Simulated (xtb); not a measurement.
# CH5NSSi2: energy and gradient calculation

CH5NSSi2, computed with GFN2-xTB (xtb 6.7.1).

A bond length was changed on purpose from its optimised value.

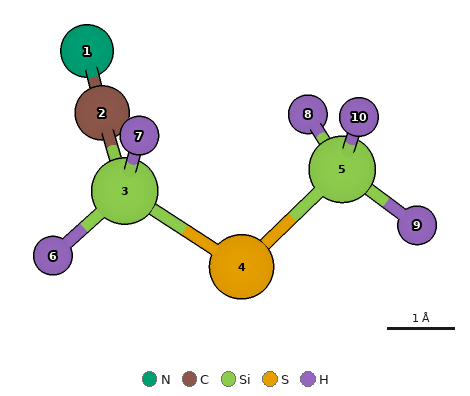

Fig. 1: The structure (ball-and-stick view, seen at a tilt; atoms are numbered from 1 in the order of the input). Bond lengths as drawn: C–N 1.49 Å, C–Si 1.87 Å, H–Si 1.45 to 1.46 Å and S–Si 2.14 to 2.16 Å.

**The input (coord)**
```
$coord angs
    -1.9139700     2.1975600     1.3070920  N
    -0.7439200     1.2802900     1.3890600  C
     0.7075000     0.1061900     1.4437400  Si
     0.2762800    -1.5482700     0.1514300  S
    -0.2485400    -0.6672100    -1.7476500  Si
     0.8060300    -0.4618200     2.7754800  H
     1.8615000     0.8591000     0.9664000  H
    -1.3580200     0.2467600    -1.5239600  H
    -0.5887400    -1.8344100    -2.5399300  H
     0.9318400     0.0335000    -2.2405700  H
$end
```

**File input.inp**
```
$chrg 0
$spin 0
$end
```

Machine: 1 thread of Arm Neoverse N1, 98 GiB of memory available, shared host.

Launched with:
```bash
xtb coord -I input.inp --gfn 2 --grad | tee xtb.out
```

**Log**
```
* xtb version 6.7.1
   ID    Z sym.   atoms
    1    7 N      1
    2    6 C      2
    3   14 Si     3, 5
    4   16 S      4
    5    1 H      6-10

           -------------------------------------------------
          |                Calculation Setup                |
           -------------------------------------------------

          program call               : xtb coord -I input.inp --gfn 2 --grad
          coordinate file            : coord
          omp threads                :                     1

           -------------------------------------------------
          |                 G F N 2 - x T B                 |
           -------------------------------------------------

      * Hamiltonian:
        H0-scaling (s, p, d)           1.850000    2.230000    2.230000
        zeta-weighting                 0.500000
      * Dispersion:
        s8                             2.700000
        a1                             0.520000
        a2                             5.000000
        s9                             5.000000
      * Repulsion:
        kExp                           1.500000    1.000000
        rExp                           1.000000
      * Coulomb:
        alpha                          2.000000
        third order                    shell-resolved
        anisotropic                    true
        a3                             3.000000
        a5                             4.000000
        cn-shift                       1.200000
        cn-exp                         4.000000
        max-rad                        5.000000

          ...................................................
          :                      SETUP                      :
          :.................................................:
          :  # basis functions                  43          :
          :  # atomic orbitals                  40          :
          :  # shells                           18          :
          :  # electrons                        28          :
          :  max. iterations                   250          :
          :  Hamiltonian                  GFN2-xTB          :
          :  restarted?                      false          :
          :  GBSA solvation                  false          :
          :  PC potential                    false          :
          :  electronic temp.          300.0000000     K    :
          :  accuracy                    1.0000000          :
          :  -> integral cutoff          0.2500000E+02      :
          :  -> integral neglect         0.1000000E-07      :
          :  -> SCF convergence          0.1000000E-05 Eh   :
          :  -> wf. convergence          0.1000000E-03 e    :
          :  Broyden damping             0.4000000          :
          :  net charge                          0          :
          :  unpaired electrons                  0          :
          ...................................................

 iter      E             dE          RMSdq      gap      omega  full diag
   1    -14.0365886 -0.140366E+02  0.111E+01    3.19       0.0  T
   2    -13.6196294  0.416959E+00  0.798E+00    2.70       1.0  T
   3    -13.3375276  0.282102E+00  0.997E+00    2.66       1.0  T
   4    -14.2454332 -0.907906E+00  0.289E+00    1.57       1.0  T
   5    -14.2725941 -0.271608E-01  0.123E+00    1.50       1.0  T
   6    -14.2705213  0.207276E-02  0.788E-01    1.65       1.0  T
   7    -14.2738336 -0.331231E-02  0.268E-01    1.60       1.0  T
   8    -14.2738778 -0.441645E-04  0.878E-02    1.60       1.0  T
   9    -14.2738870 -0.924820E-05  0.646E-02    1.61       1.0  T
  10    -14.2738851  0.198283E-05  0.459E-02    1.61       1.0  T
  11    -14.2738893 -0.429136E-05  0.306E-02    1.61       1.0  T
  12    -14.2738946 -0.521666E-05  0.183E-02    1.61       1.7  T
  13    -14.2738943  0.292793E-06  0.159E-02    1.61       2.0  T
  14    -14.2738967 -0.245156E-05  0.398E-03    1.61       7.9  T
  15    -14.2738968 -0.118456E-06  0.147E-03    1.61      21.5  T
  16    -14.2738969 -0.229524E-07  0.450E-04    1.61      70.2  T
  17    -14.2738969 -0.162727E-08  0.118E-04    1.61     267.3  T

   *** convergence criteria satisfied after 17 iterations ***

         #    Occupation            Energy/Eh            Energy/eV
      -------------------------------------------------------------
         1        2.0000           -0.7769282             -21.1413
       ...           ...                  ...                  ...
         8        2.0000           -0.4607560             -12.5378
         9        2.0000           -0.4450477             -12.1104
        10        2.0000           -0.4408491             -11.9961
        11        2.0000           -0.4373484             -11.9009
        12        2.0000           -0.4323428             -11.7646
        13        2.0000           -0.4182708             -11.3817
        14        2.0000           -0.3891358             -10.5889 (HOMO)
        15                         -0.3299921              -8.9795 (LUMO)
        16                         -0.3278760              -8.9220
        17                         -0.2321148              -6.3162
        18                         -0.2193032              -5.9675
        19                         -0.2082734              -5.6674
       ...                                ...                  ...
        40                          0.7823022              21.2875
      -------------------------------------------------------------
                  HL-Gap            0.0591437 Eh            1.6094 eV
             Fermi-level           -0.3596168 Eh           -9.7857 eV

 SCC (total)                   0 d,  0 h,  0 min,  0.014 sec
 SCC setup                      ...        0 min,  0.000 sec (  0.702%)
 Dispersion                     ...        0 min,  0.000 sec (  0.425%)
 classical contributions        ...        0 min,  0.000 sec (  0.070%)
 integral evaluation            ...        0 min,  0.002 sec ( 11.150%)
 iterations                     ...        0 min,  0.009 sec ( 64.579%)
 molecular gradient             ...        0 min,  0.003 sec ( 22.224%)
 printout                       ...        0 min,  0.000 sec (  0.751%)

         :::::::::::::::::::::::::::::::::::::::::::::::::::::
         ::                     SUMMARY                     ::
         :::::::::::::::::::::::::::::::::::::::::::::::::::::
         :: total energy             -14.184960132589 Eh    ::
         :: gradient norm              0.384833010941 Eh/a0 ::
         :: HOMO-LUMO gap              1.609382355419 eV    ::
         ::.................................................::
         :: SCC energy               -14.273881747058 Eh    ::
         :: -> isotropic ES            0.040080283349 Eh    ::
         :: -> anisotropic ES          0.001559402243 Eh    ::
         :: -> anisotropic XC          0.017845172369 Eh    ::
         :: -> dispersion             -0.008155889894 Eh    ::
         :: repulsion energy           0.088921614469 Eh    ::
         :: add. restraining           0.000000000000 Eh    ::
         :: total charge              -0.000000000000 e     ::
         :::::::::::::::::::::::::::::::::::::::::::::::::::::

           -------------------------------------------------
          |                Property Printout                |
           -------------------------------------------------

    * Orbital Energies and Occupations

         #    Occupation            Energy/Eh            Energy/eV
      -------------------------------------------------------------
         1        2.0000           -0.7769282             -21.1413
         2        2.0000           -0.7373264             -20.0637
         3        2.0000           -0.6732746             -18.3207
         4        2.0000           -0.5948604             -16.1870
         5        2.0000           -0.5118714             -13.9287
         6        2.0000           -0.4727406             -12.8639
         7        2.0000           -0.4636388             -12.6163
         8        2.0000           -0.4607560             -12.5378
         9        2.0000           -0.4450477             -12.1104
        10        2.0000           -0.4408491             -11.9961
        11        2.0000           -0.4373484             -11.9009
        12        2.0000           -0.4323428             -11.7646
        13        2.0000           -0.4182708             -11.3817
        14        2.0000           -0.3891358             -10.5889 (HOMO)
        15                         -0.3299921              -8.9795 (LUMO)
        16                         -0.3278760              -8.9220
        17                         -0.2321148              -6.3162
        18                         -0.2193032              -5.9675
        19                         -0.2082734              -5.6674
        20                         -0.2047949              -5.5728
        21                         -0.1945285              -5.2934
        22                         -0.1588158              -4.3216
        23                         -0.1280535              -3.4845
        24                         -0.0998977              -2.7184
        25                         -0.0829513              -2.2572
       ...                                ...                  ...
        40                          0.7823022              21.2875
      -------------------------------------------------------------
                  HL-Gap            0.0591437 Eh            1.6094 eV
             Fermi-level           -0.3596168 Eh           -9.7857 eV

     #   Z          covCN         q      C6AA      α(0)
     1   7          0.905    -0.183    25.012     7.236
     2   6          1.784    -0.044    32.407     9.202
     3  14          3.602     0.504    97.958    19.008
     4  16          1.749    -0.446   160.917    21.352
     5  14          3.642     0.490    97.833    18.968
     6   1          0.921    -0.045     3.973     3.117
     7   1          0.920    -0.058     4.295     3.241
     8   1          0.921    -0.072     4.677     3.382
     9   1          0.921    -0.065     4.488     3.313
    10   1          0.920    -0.080     4.925     3.471

 Mol. C6AA /au·bohr⁶  :       2856.257450
 Mol. C8AA /au·bohr⁸  :     119167.765280
 Mol. α(0) /au        :         92.291127

Wiberg/Mayer (AO) data.
largest (>0.10) Wiberg bond orders for each atom

 ---------------------------------------------------------------------------
     #   Z sym  total        # sym  WBO       # sym  WBO       # sym  WBO
 ---------------------------------------------------------------------------
     1   7      2.967 --     2      2.749     3      0.128
     2   6      3.780 --     1      2.749     3      0.920
     3  14      3.793 --     4      0.954     2      0.920     6      0.873
                             7      0.868     1      0.128
     4  16      2.135 --     3      0.954     5      0.917
     5  14      3.658 --     4      0.917     9      0.899     8      0.895
                            10      0.894
     6   1      0.998 --     3      0.873
     7   1      0.997 --     3      0.868
     8   1      0.995 --     5      0.895
     9   1      0.995 --     5      0.899
    10   1      0.994 --     5      0.894
 ---------------------------------------------------------------------------

Topologies differ in total number of bonds
Writing topology from bond orders to xtbtopo.mol

molecular dipole:
                 x           y           z       tot (Debye)
 q only:        0.779       0.054      -0.420
   full:        1.125      -0.103      -0.535       3.177
molecular quadrupole (traceless):
                xx          xy          yy          xz          yz          zz
 q only:       -0.844       5.350      -7.150       4.980      -0.605       7.994
  q+dip:        1.368       6.932      -9.191       5.657      -1.917       7.823
   full:       -0.801       8.401      -9.725       6.604      -1.376      10.525

           -------------------------------------------------
          | TOTAL ENERGY              -14.184960132589 Eh   |
          | GRADIENT NORM               0.384833010941 Eh/α |
          | HOMO-LUMO GAP               1.609382355419 eV   |
           -------------------------------------------------

------------------------------------------------------------------------
------------------------------------------------------------------------
 total:
 *  cpu-time:     0 d,  0 h,  0 min,  0.026 sec
 * ratio c/w:     0.998 speedup
 SCF:
 *  cpu-time:     0 d,  0 h,  0 min,  0.014 sec
 * ratio c/w:     1.000 speedup
```

**Standard error**
```
normal termination of xtb
```

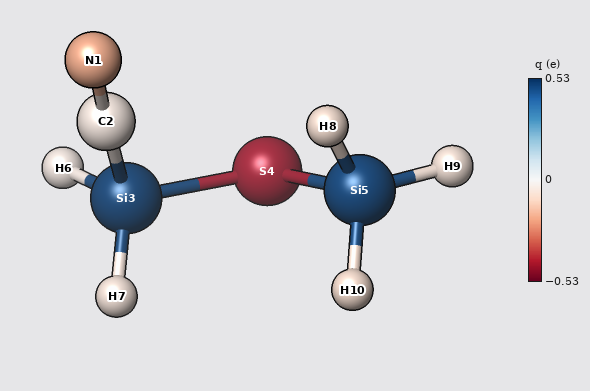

Fig. 2: Mulliken charges, as the colour of each atom (ball-and-stick view, seen at a tilt; atoms are numbered from 1 in the order of the input). By element: N −0.18, C −0.04, Si +0.49 to +0.50, S −0.45 and H −0.08 to −0.05 e.

**Summary**

```csv
quantity,value
outcome,converged
electrons treated,28
total energy,−14.184960 hartree
dispersion energy,−0.008156 hartree
basis functions,43
largest force,14.205 eV/Å
HOMO,−10.59 eV
LUMO,−8.98 eV
dipole moment,3.18 D
peak memory,0.072 GiB
```
